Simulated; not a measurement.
**CH2BN (SMILES BC#N): methods side by side**

CH2BN: 5 atoms, total charge 0, spin state singlet. As SMILES, `BC#N`. The shape is that of a PBE0-D4/def2-TZVP optimisation.

```xyz
5

B    -0.2192    0.4413   -0.3419
C     0.3527   -0.6967    0.4907
N     0.7865   -1.5596    1.1222
H    -0.7443    0.1874   -1.3776
H    -0.1259    1.5540    0.0653
```

Quantity: the energy change with the B1–C2 bond stretched from 1.522 to 1.902 Å, in eV. The values are calculated.

| level | kind | program | value (eV) | less FCI/STO-3G | CPU time (all runs) |
| --- | --- | --- | --- | --- | --- |
| HF/STO-3G (restricted) | Hartree–Fock | unnamed code | 1.47 | +0.29 | 0.16 s |
| PBE/STO-3G (restricted) | GGA | unnamed code | 1.27 | +0.09 | 1.7 s |
| revPBE/STO-3G (restricted) | GGA | unnamed code | 1.22 | +0.04 | 1.7 s |
| r2SCAN/STO-3G (restricted) | meta-GGA | unnamed code | 1.34 | +0.16 | 4 s |
| PBE0/STO-3G (restricted) | global hybrid | unnamed code | 1.38 | +0.20 | 1.7 s |
| wB97X/STO-3G (restricted) | range-separated hybrid | unnamed code | 1.33 | +0.15 | 7.7 s |
| B2PLYP/STO-3G (restricted) | double hybrid | unnamed code | 1.30 | +0.12 | 2.4 s |
| RPA@PBE/STO-3G (restricted) | RPA | unnamed code | 1.08 | -0.10 | 2.6 s |
| CCSD(T)/STO-3G (restricted) | coupled cluster or CI | unnamed code | 1.19 | +0.01 | 0.3 s |
| FCI/STO-3G | exact in the basis | unnamed code | 1.18 | 0.00 | 2.8 min |

FCI/STO-3G is exact within its basis and frozen core, so for wave-function methods in that basis the difference is their error; functionals converge differently with the basis, so for them it is only a difference. The first shape isn't each level's own minimum. The values span 1.08 to 1.47 eV. All rows use very small basis sets, so even the best lies far from the true value. CPU times are rough (shared hosts): they show what a rung costs within a factor of a few.

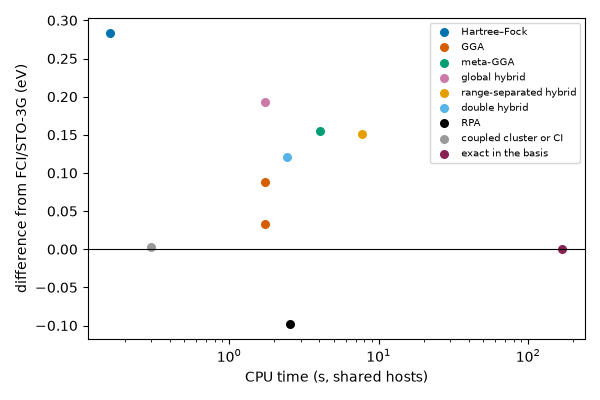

Difference from FCI/STO-3G against processor time, one point a level.

Hardware used for the timed runs behind this: one thread of Arm Neoverse V1. The machines were shared, and the program was a development build.
